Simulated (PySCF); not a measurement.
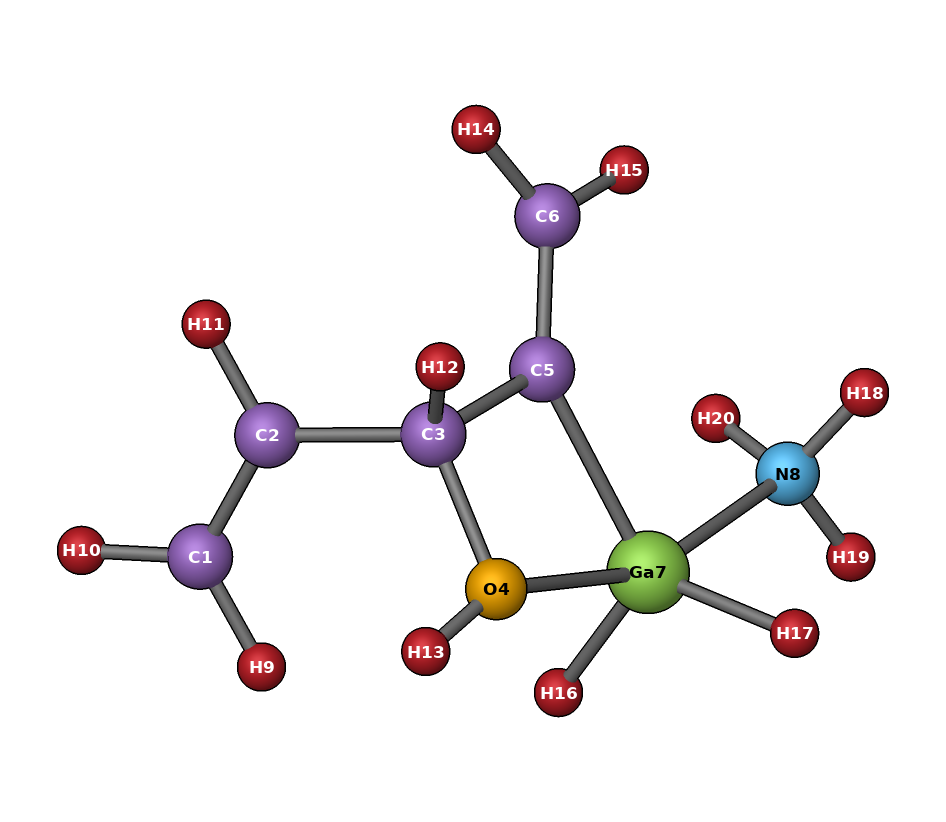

The questions are on isotropic NMR shieldings of the H atoms. The computed structure is the end point of a GFN2-xTB optimisation. No frequency run is at hand to confirm it as a minimum. Properties computed with GIAO PBE0/pcSseg-1 NMR shielding, non-relativistic, gas phase (PySCF 2.14.0).

Give the isotropic NMR shieldings of the H atoms atom by atom.

```
atom  σ (ppm)
  H9    25.90
 H10    26.31
 H11    25.40
 H12    26.57
 H13    30.34
 H14    25.88
 H15    26.60
 H16    27.24
 H17    27.31
 H18    29.98
 H19    30.12
 H20    30.02
```

The geometry is semi-empirical. Around Ga such bond lengths and angles can be off by a tenth of an ångström or more and by several degrees, and values that hang on the shape move with them.

Timing: the PBE0/pcSseg-1 NMR shielding run behind this (20 atoms in its input) took 2.3 min (wall time) on one thread of Intel Xeon at 2.5 GHz, with a peak memory of 0.93 GiB. The host was shared, so the time is rough.
